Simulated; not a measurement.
# SnGeH (slab): what the fields show

```cif
data_structure
_symmetry_space_group_name_H-M 'P 1'
_symmetry_Int_Tables_number 1
_cell_length_a 4.3384
_cell_length_b 4.3384
_cell_length_c 18.1771
_cell_angle_alpha 90.000
_cell_angle_beta 90.000
_cell_angle_gamma 120.000
_cell_volume 296.29
loop_
_atom_site_label
_atom_site_type_symbol
_atom_site_fract_x
_atom_site_fract_y
_atom_site_fract_z
_atom_site_occupancy
Ge1 Ge 0.33333 0.66667 0.26281 1
Sn1 Sn 0.66667 0.33333 0.22006 1
H1 H 0.33333 0.66667 0.44986 1
```

A point of a scan over the structure, not its minimum; PAW files of the earlier set (soft_1); spin-polarised.

Level of theory: DFT PBE+D3(BJ), scalar-relativistic, plane waves, PAW.

Core electrons are frozen (PAW), and the valence fields are smoothed inside the atomic spheres.

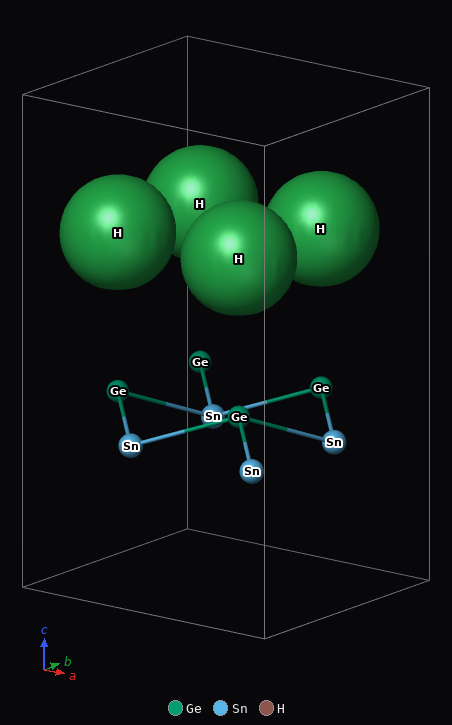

Figure 1. Isosurface of the spin density (up minus down) at +0.02 e/Å³ (green), seen slightly off an axis. Sticks mark near contacts.

Q: Which atoms carry the moments, and with what signs?

A: The spin density sits on H: +0.9 μB in one cell of 3 atoms: a single local moment. The cell of the calculation (3 atoms) carries 1.0 μB of net spin moment.

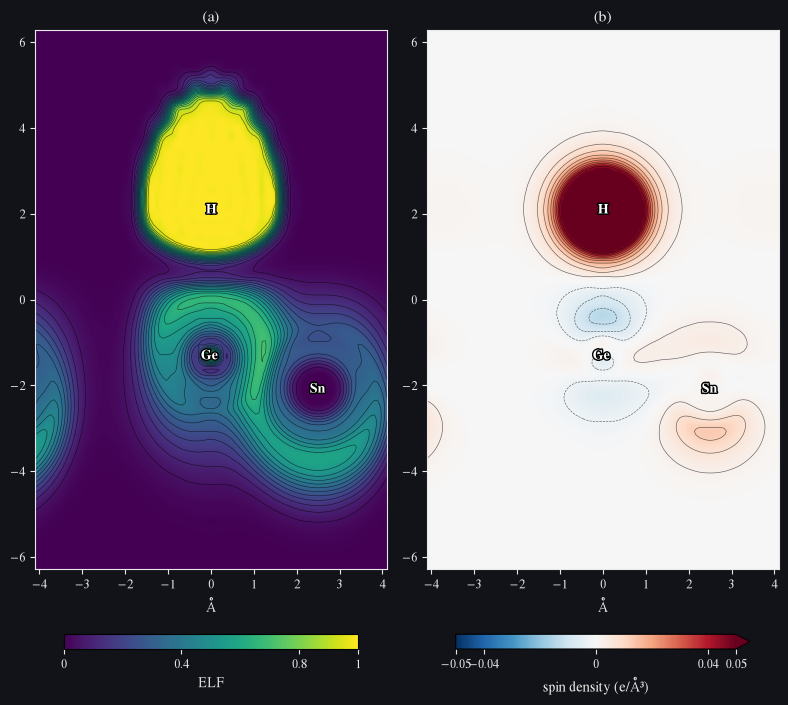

Figure 2. (a) electron localisation function; (b) spin density on the (110) plane of the calculation cell, a cut from vacuum to vacuum.

Q: What does the map show?

A:
- The section cuts through Ge, Sn and H sites.
- Sn–Ge (2.62 Å): the ELF peaks at about 0.70 between the atoms.
- Ge–H (3.40 Å): the ELF climbs to about 1 towards the hydrogen.
- The features right at Ge lie inside the PAW spheres, where the map follows smoothed inner orbitals and isn't to be read closely.

The PBE+D3(BJ) single point behind this (3 atoms in its input) took 15 s of wall time on one thread of Arm Neoverse V1, with a peak memory of 0.45 GiB. Command: `dft run input.yaml --threads 1 --pin off --max-ram 3072MiB --backend cpu --events-out ev --progress --plain --runs-dir out`. The host was shared, so the time is rough. The program was a development build.
